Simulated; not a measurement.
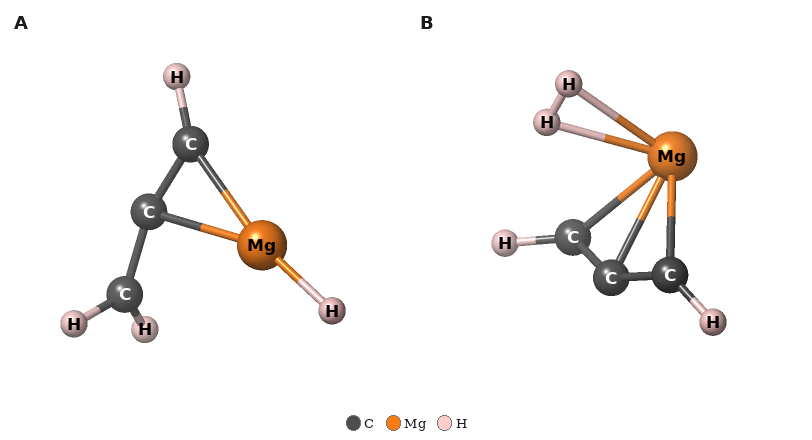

2 stationary structures of one formula. Geometries: PBE0-D4/def2-TZVP. Electronic energies: r2SCAN-D4/def2-TZVPP, without zero-point energy. No frequency run is at hand to confirm each as a minimum. Each is one conformer, not always the lowest.

### Rank them by energy, lowest first.

A is lowest (Cs); B lies 2.909 eV above it (C1).

Give E(B) − E(A) in eV at these levels too: ωB97M-V/def2-TZVPP; PBE0-D4/def2-TZVPP; PBE-D4/def2-TZVPP; RHF-CCSD(T) (frozen core)/def2-TZVPP; PBE0-D4/def2-TZVP; r2SCAN-D4/def2-TZVPP; B3LYP-D4/def2-TZVPP.

| level | E(B) − E(A) (eV) |
| --- | --- |
| ωB97M-V/def2-TZVPP | +3.211 |
| PBE0-D4/def2-TZVPP | +3.058 |
| PBE-D4/def2-TZVPP | +2.761 |
| RHF-CCSD(T) (frozen core)/def2-TZVPP | +2.926 |
| PBE0-D4/def2-TZVP | +3.060 |
| r2SCAN-D4/def2-TZVPP | +2.909 |
| B3LYP-D4/def2-TZVPP | +3.046 |

Time and hardware: 14 timed runs behind this (inputs of 8 atoms) needed 1.4 to 56 s of wall time each (median 3 s), on 2 threads of AMD EPYC 9B14. The hosts were shared, and the program was a development build.
